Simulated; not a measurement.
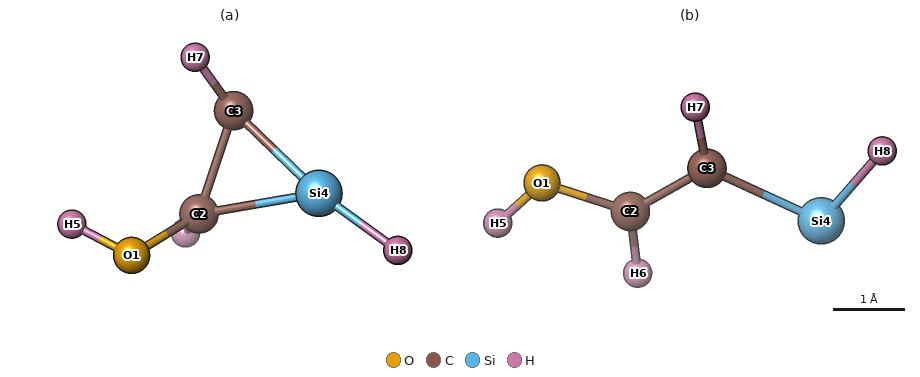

The structure of C₂H₄OSi before (left) and after (right) a relaxation, at one scale.

The picture is a ball-and-stick view, seen at a tilt.

Theory: RKS PBE0-D4/def2-TZVP. (force threshold 0.005 eV/Å; at most 200 steps)

**Summarise the run.**

The energy falls by 220.6 kJ/mol in 22 accepted moves (23 points after the start). Largest force component: 2.7 eV/Å at the start, 0.0012 eV/Å at the end. The line search rejected the trial step at point 7 of the run, counted from 0. The atom that moves furthest after the best rigid fit is H8 (1.46 Å). By element the largest moves are H 1.46 Å, O 1.32 Å, C 0.97 Å, Si 0.89 Å. Some distances before and after: C2–Si4 1.885 → 2.709 Å, C2–C3 1.558 → 1.346 Å, Si4–H8 1.443 → 1.528 Å, O1–C2 1.414 → 1.337 Å. Bonds break, among them: C2–Si4 (1.88 → 2.71 Å). Bond angles that change, for instance: C3–Si4–H8 172.2° → 96.1°, C2–C3–Si4 68.6° → 115.4°, C2–C3–H7 124.6° → 117.3°. The run took 92 s on 2 threads of Arm Neoverse V1 (shared host).
